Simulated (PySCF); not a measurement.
# CH8SSi2: core binding energies at several levels of theory

Aim: compute the core binding energies of CH8SSi2 (`C[SiH2]S[SiH3]`) at several levels, and see how far they spread and what each costs.

Computed with PySCF 2.14.0, with density-fitted response routines of our own, on a single molecule in the gas phase. Atoms count from 0, in the outputs and in this text.

### Step 1. The starting structure

12 atoms, charge 0, multiplicity 1; geometry from: GFN2-xTB. The atoms were then displaced at random by about 0.01 Å, so the start is not that level's minimum.

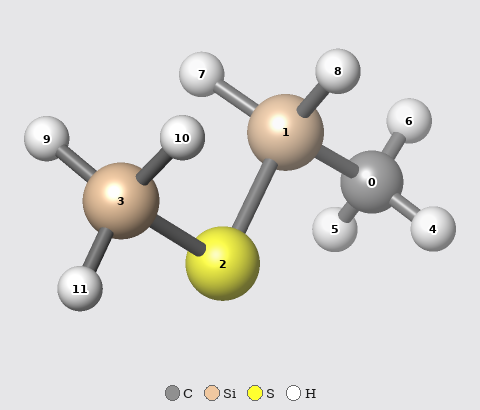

As it starts; carbon grey, silicon light orange, sulfur yellow, hydrogen white, atoms numbered.

### Step 2. Geometry optimisation at PBE0-D3(BJ)/def2-SVP

The job: settings as JSON, then the geometry in Å.

```
{"job": {"xc": "PBE0", "basis": "def2-SVP", "d3": "d3bj", "grid": 1, "shake": 0.01, "kind": "geom"}, "charge": 0, "multiplicity": 1}
C     -2.385770    -0.204230    -0.085380
Si    -0.700730    -0.095540     0.702300
S      0.684970     0.133480    -0.929350
Si     2.640730     0.230970     0.049750
H     -2.625190     0.717000    -0.665360
H     -2.480920    -1.013310    -0.778040
H     -3.167420    -0.297690     0.666380
H     -0.332050    -1.309980     1.418100
H     -0.547650     1.071490     1.604320
H      2.806720    -1.011960     0.806470
H      2.602400     1.370490     0.965500
H      3.544600     0.381010    -1.043070
```

Started as:

```
> OMP_NUM_THREADS=1 python probes_run.py task.json out
```

The driver reads the jobs from task.json and runs them one after another.

What it wrote:

```text
step   0  E = -1019.37491614  max force = 0.040605
step   1  E = -1019.38110055  max force = 0.005753
step   2  E = -1019.38151576  max force = 0.001650
step   3  E = -1019.38154362  max force = 0.000476
step   4  E = -1019.38154520  max force = 0.000165
optimisation converged
```

Wall time 30 s (1 thread of Arm Neoverse N1, shared host); peak memory 0.44 GiB.

Relaxation path:

```csv
step,energy from step 0 (eV),largest force component (eV/Å)
0,0.0000,2.0880
1,-0.1683,0.2958
2,-0.1796,0.0848
3,-0.1803,0.0245
4,-0.1804,0.0085
```

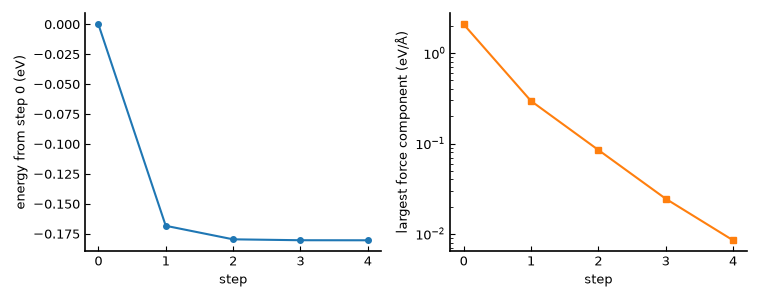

Energy and largest force along the relaxation.

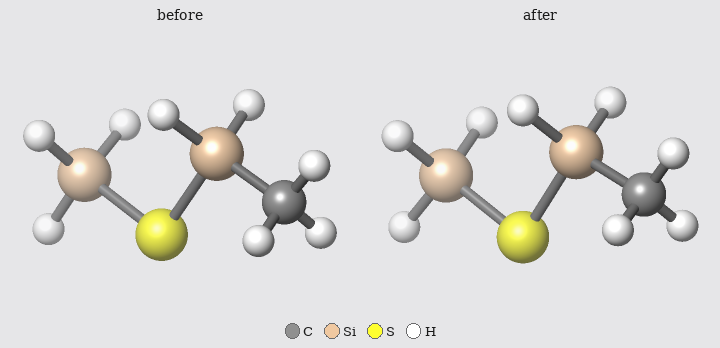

Before and after, at one scale.

Distances of close pairs at the start and the end, largest changes first:

```csv
bond,before (Å),after (Å),change (Å)
Si3–H11,1.426,1.490,+0.064
S2–Si3,2.189,2.147,-0.042
Si1–H7,1.457,1.496,+0.038
Si3–H10,1.462,1.494,+0.032
C0–H5,1.069,1.100,+0.031
Si3–H9,1.465,1.494,+0.030
C0–H4,1.115,1.100,-0.014
Si1–H8,1.483,1.496,+0.013
```

The end geometry stands in the next job.

```csv
at the end point,value
"rotational constants (GHz, main isotopes)","8.667, 1.572, 1.386"
dipole moment (D),1.18
```

### Step 3. Core holes by ΔSCF: SCAN, X2C

The job: settings as JSON, then the geometry in Å.

```
{"job": {"kind": "xps"}, "charge": 0, "multiplicity": 1}
C     -2.192866     0.381343     0.316449
Si    -0.445079     0.447713     0.975567
S      0.862708     0.707044    -0.722092
Si     2.740770     0.864267     0.307396
H     -2.443572     1.318077    -0.203469
H     -2.309828    -0.451991    -0.392242
H     -2.906919     0.239006     1.142479
H     -0.085433    -0.809970     1.700484
H     -0.264378     1.589703     1.924706
H      3.022181    -0.366854     1.105873
H      2.753315     2.039816     1.229356
H      3.783202     1.034099    -0.743633
```

With the program's defaults for keys left out, this is: delta-SCF UKS SCAN, pcX-2 on the ionised atom, pcseg-1 elsewhere, spin-free X2C.

What it wrote:

```text
ground state, core basis on atom 0 (C), 139 functions
  cycle   1  E = -1022.14295928  |g| = 4.49e-01
  cycle   2  E = -1022.08503932  |g| = 6.22e-01
  cycle   3  E = -1022.19720712  |g| = 5.21e-02
  cycle   4  E = -1022.19807881  |g| = 2.64e-02
  cycle   5  E = -1022.19830304  |g| = 7.33e-03
  cycle   6  E = -1022.19831540  |g| = 2.10e-03
  cycle   7  E = -1022.19831780  |g| = 7.94e-04
  cycle   8  E = -1022.19831910  |g| = 1.53e-04
  E(ground) = -1022.27582086 Eh
hole in C 1s of atom 0
  cycle   1  E = -1010.95514534  |g| = 1.50e+00
  cycle   2  E = -1010.33655291  |g| = 1.75e+00
  cycle   3  E = -1011.47671044  |g| = 3.21e-01
  cycle   4  E = -1011.51057262  |g| = 1.43e-01
  cycle   5  E = -1011.52278710  |g| = 5.02e-02
  cycle   6  E = -1011.52428100  |g| = 1.08e-02
  cycle   7  E = -1011.52434747  |g| = 5.76e-03
  cycle   8  E = -1011.52437239  |g| = 1.41e-03
  cycle   9  E = -1011.52437440  |g| = 7.74e-04
  cycle  10  E = -1011.52437592  |g| = 2.58e-04
  E(ion) = -1011.60118947 Eh   <S^2> = 0.7671   hole on atom = 1.000   binding energy = 290.472 eV
ground state, core basis on atom 1 (Si), 150 functions
  cycle   1  E = -1022.29372055  |g| = 2.87e-01
  cycle   2  E = -1022.29371560  |g| = 4.07e-02
  cycle   3  E = -1022.29357512  |g| = 3.85e-02
  cycle   4  E = -1022.29392162  |g| = 8.14e-03
  cycle   5  E = -1022.29394357  |g| = 8.63e-04
  cycle   6  E = -1022.29394366  |g| = 1.98e-04
  E(ground) = -1022.33055979 Eh
hole in Si 1s of atom 1
  cycle   1  E = -953.34807598  |g| = 4.35e+00
  cycle   2  E = -953.09084457  |g| = 2.29e+00
  cycle   3  E = -953.71028045  |g| = 9.89e-01
  cycle   4  E = -954.31107662  |g| = 3.86e-01
  cycle   5  E = -954.40359527  |g| = 1.23e-01
  cycle   6  E = -954.41241799  |g| = 5.43e-02
  cycle   7  E = -954.41437396  |g| = 1.18e-02
  cycle   8  E = -954.41445750  |g| = 2.86e-03
  cycle   9  E = -954.41446241  |g| = 8.41e-04
  cycle  10  E = -954.41446265  |g| = 3.94e-04
  E(ion) = -954.45979845 Eh   <S^2> = 0.7526   hole on atom = 1.000   binding energy = 1846.857 eV
hole in Si 2p of atom 1
  cycle   1  E = -1018.00741850  |g| = 1.24e+00
  cycle   2  E = -1017.61215316  |g| = 1.30e+00
  cycle   3  E = -1018.22708122  |g| = 3.96e-01
  cycle   4  E = -1018.32822155  |g| = 1.31e-01
  cycle   5  E = -1018.33817249  |g| = 5.31e-02
  cycle   6  E = -1018.34012947  |g| = 1.10e-02
  cycle   7  E = -1018.34019867  |g| = 3.10e-03
  cycle   8  E = -1018.34020472  |g| = 6.28e-04
  cycle   9  E = -1018.34020461  |g| = 2.92e-04
  E(ion) = -1018.38856999 Eh   <S^2> = 0.7526   hole on atom = 1.003   binding energy = 107.267 eV
  2p3/2 = 107.020 eV   2p1/2 = 107.645 eV
ground state, core basis on atom 2 (S), 150 functions
  cycle   1  E = -1022.34354434  |g| = 4.05e-01
  cycle   2  E = -1022.34335033  |g| = 4.65e-02
  cycle   3  E = -1022.34262964  |g| = 6.71e-02
  cycle   4  E = -1022.34403850  |g| = 5.52e-03
  cycle   5  E = -1022.34403888  |g| = 1.85e-03
  cycle   6  E = -1022.34404369  |g| = 2.19e-04
  E(ground) = -1022.40818720 Eh
hole in S 1s of atom 2
  cycle   1  E = -930.11818767  |g| = 5.08e+00
  cycle   2  E = -930.40322706  |g| = 2.18e+00
  cycle   3  E = -930.81349830  |g| = 9.74e-01
  cycle   4  E = -931.29447825  |g| = 3.18e-01
  cycle   5  E = -931.34750238  |g| = 6.72e-02
  cycle   6  E = -931.34914610  |g| = 2.51e-02
  cycle   7  E = -931.34943238  |g| = 6.61e-03
  cycle   8  E = -931.34945496  |g| = 1.80e-03
  cycle   9  E = -931.34945613  |g| = 4.55e-04
  E(ion) = -931.40413386 Eh   <S^2> = 0.7512   hole on atom = 1.000   binding energy = 2476.346 eV
hole in S 2p of atom 2
  cycle   1  E = -1015.67582358  |g| = 1.53e+00
  cycle   2  E = -1015.56050115  |g| = 1.29e+00
  cycle   3  E = -1016.08410829  |g| = 2.75e-01
  cycle   4  E = -1016.12544245  |g| = 9.30e-02
  cycle   5  E = -1016.13019104  |g| = 3.32e-02
  cycle   6  E = -1016.13070550  |g| = 1.28e-02
  cycle   7  E = -1016.13079741  |g| = 3.07e-03
  cycle   8  E = -1016.13080471  |g| = 1.08e-03
  cycle   9  E = -1016.13080421  |g| = 3.39e-04
  E(ion) = -1016.20149204 Eh   <S^2> = 0.7534   hole on atom = 1.001   binding energy = 168.893 eV
  2p3/2 = 168.600 eV   2p1/2 = 169.835 eV
ground state, core basis on atom 3 (Si), 150 functions
  cycle   1  E = -1022.29201340  |g| = 2.87e-01
  cycle   2  E = -1022.29196718  |g| = 4.01e-02
  cycle   3  E = -1022.29169521  |g| = 4.21e-02
  cycle   4  E = -1022.29222388  |g| = 1.02e-02
  cycle   5  E = -1022.29225247  |g| = 1.06e-03
  cycle   6  E = -1022.29225360  |g| = 1.77e-04
  E(ground) = -1022.32867976 Eh
hole in Si 1s of atom 3
  cycle   1  E = -953.34275141  |g| = 4.35e+00
  cycle   2  E = -953.05479657  |g| = 2.29e+00
  cycle   3  E = -953.69062871  |g| = 9.88e-01
  cycle   4  E = -954.29320748  |g| = 4.05e-01
  cycle   5  E = -954.39589444  |g| = 1.23e-01
  cycle   6  E = -954.40473804  |g| = 5.07e-02
  cycle   7  E = -954.40644221  |g| = 1.52e-02
  cycle   8  E = -954.40657688  |g| = 4.06e-03
  cycle   9  E = -954.40658554  |g| = 1.60e-03
  cycle  10  E = -954.40658803  |g| = 4.17e-04
  E(ion) = -954.45177628 Eh   <S^2> = 0.7527   hole on atom = 1.000   binding energy = 1847.025 eV
hole in Si 2p of atom 3
  cycle   1  E = -1018.00188957  |g| = 1.23e+00
  cycle   2  E = -1017.62038655  |g| = 1.27e+00
  cycle   3  E = -1018.20753775  |g| = 4.11e-01
  cycle   4  E = -1018.31918282  |g| = 1.34e-01
  cycle   5  E = -1018.33000882  |g| = 4.65e-02
  cycle   6  E = -1018.33149286  |g| = 1.30e-02
  cycle   7  E = -1018.33159227  |g| = 3.98e-03
  cycle   8  E = -1018.33160139  |g| = 1.34e-03
  cycle   9  E = -1018.33160222  |g| = 3.87e-04
  E(ion) = -1018.38024830 Eh   <S^2> = 0.7526   hole on atom = 1.002   binding energy = 107.442 eV
  2p3/2 = 107.201 eV   2p1/2 = 107.825 eV
```

Wall time 48 s (1 thread of Arm Neoverse N1, shared host); peak memory 0.53 GiB.

Binding energies by hole, beside the orbital energy of the ground state; the difference holds orbital relaxation and, for a density functional, its self-interaction error:

```csv
hole,stands for,environment,ΔSCF (eV; 2p as the shell's mean),−ε (eV),⟨S²⟩
C1s on C0,C0,methyl carbon bonded to Si,290.47,273.6,0.767
Si1s on Si1,Si1,"silicon bonded to C, S, 2 H",1846.86,1793.9,0.753
Si2p on Si1,Si1,"silicon bonded to C, S, 2 H",107.23,96.7,0.753
S1s on S2,S2,sulfur bonded to 2 Si,2476.35,2414.6,0.751
S2p on S2,S2,sulfur bonded to 2 Si,169.01,157.7,0.753
Si1s on Si3,Si3,"silicon bonded to S, 3 H",1847.02,1794.0,0.753
Si2p on Si3,Si3,"silicon bonded to S, 3 H",107.41,96.8,0.753
```

With the spin-orbit splitting: Si1 2p3/2 107.02, 2p1/2 107.64 eV; S2 2p3/2 168.60, 2p1/2 169.84 eV; Si3 2p3/2 107.20, 2p1/2 107.83 eV. The table gives each 2p level as the mean over the whole 2p shell (two parts 2p3/2, one part 2p1/2), which differs a little from the single hole in the log.

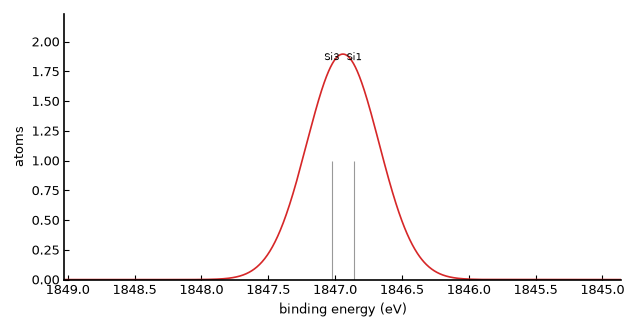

The Si1s photoelectron lines, weighted by the number of atoms. Lines are broadened to a width of 0.60 eV (Gaussian).

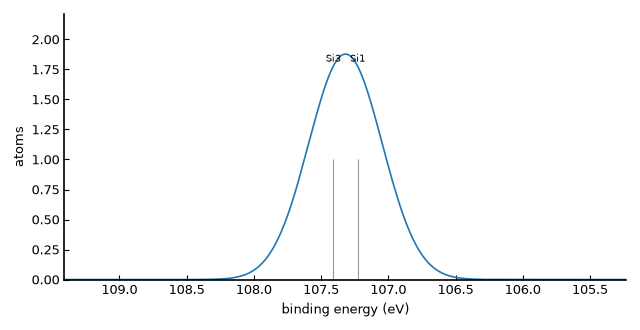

The Si2p photoelectron lines, weighted by the number of atoms. Lines are broadened to a width of 0.60 eV (Gaussian).

### Step 4. Core-electron binding energies: B3LYP, X2C

Settings changed since step 3:

```diff
@@ -1,2 +1,2 @@
-{"job": {"kind": "xps"}, "charge": 0, "multiplicity": 1}
+{"job": {"kind": "xps", "xc": "B3LYP"}, "charge": 0, "multiplicity": 1}
 C     -2.192866     0.381343     0.316449
```

Method: delta-SCF UKS B3LYP, pcX-2 on the ionised atom, pcseg-1 elsewhere, spin-free X2C.

What it wrote:

```text
ground state, core basis on atom 0 (C), 139 functions
  cycle   1  E = -1022.22886807  |g| = 4.06e-01
  cycle   2  E = -1022.20252758  |g| = 4.98e-01
  cycle   3  E = -1022.27458680  |g| = 2.94e-02
  cycle   4  E = -1022.27488978  |g| = 1.06e-02
  cycle   5  E = -1022.27492856  |g| = 2.96e-03
  cycle   6  E = -1022.27493106  |g| = 4.95e-04
  E(ground) = -1022.27454355 Eh
hole in C 1s of atom 0
  cycle   1  E = -1011.03597118  |g| = 1.51e+00
  cycle   2  E = -1010.59013576  |g| = 1.67e+00
  cycle   3  E = -1011.57123916  |g| = 2.49e-01
  cycle   4  E = -1011.59545056  |g| = 6.37e-02
  cycle   5  E = -1011.59783888  |g| = 2.26e-02
  cycle   6  E = -1011.59819169  |g| = 3.71e-03
  cycle   7  E = -1011.59820326  |g| = 1.63e-03
  cycle   8  E = -1011.59820461  |g| = 5.69e-04
  cycle   9  E = -1011.59820483  |g| = 2.38e-04
  E(ion) = -1011.59801860 Eh   <S^2> = 0.7596   hole on atom = 1.000   binding energy = 290.523 eV
ground state, core basis on atom 1 (Si), 150 functions
  cycle   1  E = -1022.34276110  |g| = 1.64e-01
  cycle   2  E = -1022.34282271  |g| = 3.79e-02
  cycle   3  E = -1022.34287316  |g| = 2.39e-02
  cycle   4  E = -1022.34298811  |g| = 4.33e-03
  cycle   5  E = -1022.34299495  |g| = 3.86e-04
  E(ground) = -1022.34299280 Eh
hole in Si 1s of atom 1
  cycle   1  E = -953.43582102  |g| = 4.39e+00
  cycle   2  E = -953.49874798  |g| = 2.15e+00
  cycle   3  E = -954.09681761  |g| = 8.09e-01
  cycle   4  E = -954.45515523  |g| = 3.15e-01
  cycle   5  E = -954.51974742  |g| = 6.98e-02
  cycle   6  E = -954.52272286  |g| = 2.63e-02
  cycle   7  E = -954.52318726  |g| = 5.08e-03
  cycle   8  E = -954.52320163  |g| = 8.75e-04
  cycle   9  E = -954.52320255  |g| = 3.83e-04
  E(ion) = -954.52317409 Eh   <S^2> = 0.7519   hole on atom = 1.000   binding energy = 1845.471 eV
hole in Si 2p of atom 1
  cycle   1  E = -1018.06487961  |g| = 1.23e+00
  cycle   2  E = -1017.88491423  |g| = 1.15e+00
  cycle   3  E = -1018.34535123  |g| = 2.86e-01
  cycle   4  E = -1018.39802842  |g| = 8.55e-02
  cycle   5  E = -1018.40262163  |g| = 2.85e-02
  cycle   6  E = -1018.40318665  |g| = 4.63e-03
  cycle   7  E = -1018.40319842  |g| = 9.01e-04
  cycle   8  E = -1018.40319987  |g| = 4.03e-04
  E(ion) = -1018.40316695 Eh   <S^2> = 0.7529   hole on atom = 1.002   binding energy = 107.208 eV
  2p3/2 = 106.957 eV   2p1/2 = 107.578 eV
ground state, core basis on atom 2 (S), 150 functions
  cycle   1  E = -1022.40847321  |g| = 2.22e-01
  cycle   2  E = -1022.40858049  |g| = 3.68e-02
  cycle   3  E = -1022.40862468  |g| = 2.45e-02
  cycle   4  E = -1022.40875981  |g| = 4.29e-03
  cycle   5  E = -1022.40876571  |g| = 1.00e-03
  cycle   6  E = -1022.40876429  |g| = 7.54e-05
  E(ground) = -1022.40874588 Eh
hole in S 1s of atom 2
  cycle   1  E = -930.26672191  |g| = 5.14e+00
  cycle   2  E = -930.65561272  |g| = 2.15e+00
  cycle   3  E = -931.18357227  |g| = 7.76e-01
  cycle   4  E = -931.45300928  |g| = 2.39e-01
  cycle   5  E = -931.48487361  |g| = 3.49e-02
  cycle   6  E = -931.48538930  |g| = 1.59e-02
  cycle   7  E = -931.48551815  |g| = 3.01e-03
  cycle   8  E = -931.48552241  |g| = 4.14e-04
  E(ion) = -931.48536590 Eh   <S^2> = 0.7515   hole on atom = 1.000   binding energy = 2474.151 eV
hole in S 2p of atom 2
  cycle   1  E = -1015.77078285  |g| = 1.53e+00
  cycle   2  E = -1015.74706441  |g| = 1.22e+00
  cycle   3  E = -1016.19545335  |g| = 1.70e-01
  cycle   4  E = -1016.21128155  |g| = 7.07e-02
  cycle   5  E = -1016.21403579  |g| = 1.98e-02
  cycle   6  E = -1016.21424732  |g| = 1.82e-03
  cycle   7  E = -1016.21424781  |g| = 8.25e-04
  cycle   8  E = -1016.21424908  |g| = 1.23e-04
  E(ion) = -1016.21410017 Eh   <S^2> = 0.7519   hole on atom = 1.001   binding energy = 168.565 eV
  2p3/2 = 168.241 eV   2p1/2 = 169.465 eV
ground state, core basis on atom 3 (Si), 150 functions
  cycle   1  E = -1022.34113388  |g| = 1.65e-01
  cycle   2  E = -1022.34121879  |g| = 3.67e-02
  cycle   3  E = -1022.34125989  |g| = 2.20e-02
  cycle   4  E = -1022.34135287  |g| = 4.97e-03
  cycle   5  E = -1022.34136097  |g| = 4.31e-04
  E(ground) = -1022.34127774 Eh
hole in Si 1s of atom 3
  cycle   1  E = -953.43144956  |g| = 4.39e+00
  cycle   2  E = -953.54059728  |g| = 2.11e+00
  cycle   3  E = -954.11772709  |g| = 7.79e-01
  cycle   4  E = -954.44031671  |g| = 3.29e-01
  cycle   5  E = -954.51217317  |g| = 7.11e-02
  cycle   6  E = -954.51527130  |g| = 2.27e-02
  cycle   7  E = -954.51562341  |g| = 4.86e-03
  cycle   8  E = -954.51563550  |g| = 9.88e-04
  cycle   9  E = -954.51563665  |g| = 3.69e-04
  E(ion) = -954.51546444 Eh   <S^2> = 0.7519   hole on atom = 1.000   binding energy = 1845.634 eV
hole in Si 2p of atom 3
  cycle   1  E = -1018.06051860  |g| = 1.22e+00
  cycle   2  E = -1017.91981953  |g| = 1.11e+00
  cycle   3  E = -1018.33614639  |g| = 2.87e-01
  cycle   4  E = -1018.38988976  |g| = 8.83e-02
  cycle   5  E = -1018.39492830  |g| = 2.48e-02
  cycle   6  E = -1018.39534300  |g| = 4.27e-03
  cycle   7  E = -1018.39535374  |g| = 9.09e-04
  cycle   8  E = -1018.39535353  |g| = 4.24e-04
  E(ion) = -1018.39517676 Eh   <S^2> = 0.7530   hole on atom = 1.002   binding energy = 107.379 eV
  2p3/2 = 107.135 eV   2p1/2 = 107.755 eV
```

Run time: 61 s. Hardware: 1 thread of Arm Neoverse N1, shared host; peak memory 0.64 GiB.

Binding energies by hole, beside the orbital energy of the ground state; the difference holds orbital relaxation and, for a density functional, its self-interaction error:

```csv
hole,stands for,environment,ΔSCF (eV; 2p as the shell's mean),−ε (eV),⟨S²⟩
C1s on C0,C0,methyl carbon bonded to Si,290.52,276.9,0.760
Si1s on Si1,Si1,"silicon bonded to C, S, 2 H",1845.47,1803.4,0.752
Si2p on Si1,Si1,"silicon bonded to C, S, 2 H",107.16,99.3,0.753
S1s on S2,S2,sulfur bonded to 2 Si,2474.15,2424.7,0.751
S2p on S2,S2,sulfur bonded to 2 Si,168.65,160.0,0.752
Si1s on Si3,Si3,"silicon bonded to S, 3 H",1845.63,1803.5,0.752
Si2p on Si3,Si3,"silicon bonded to S, 3 H",107.34,99.3,0.753
```

With the spin-orbit splitting: Si1 2p3/2 106.96, 2p1/2 107.58 eV; S2 2p3/2 168.24, 2p1/2 169.47 eV; Si3 2p3/2 107.13, 2p1/2 107.75 eV. The table gives each 2p level as the mean over the whole 2p shell (two parts 2p3/2, one part 2p1/2), which differs a little from the single hole in the log.

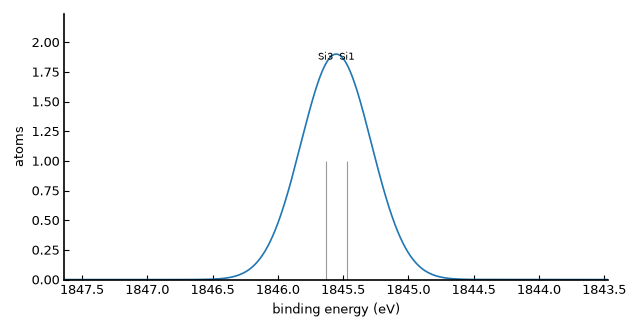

The Si1s photoelectron lines, weighted by the number of atoms. Lines are broadened to a width of 0.60 eV (Gaussian).

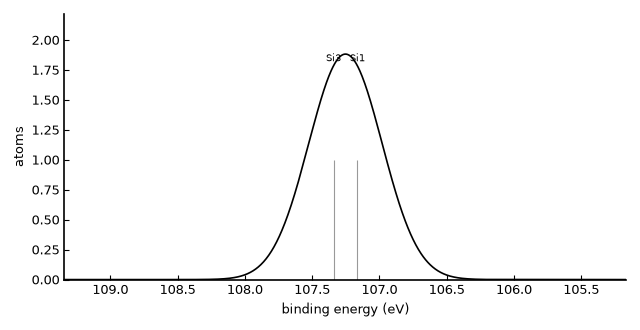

The Si2p photoelectron lines, weighted by the number of atoms. Lines are broadened to a width of 0.60 eV (Gaussian).

[end of part 1 of 4]
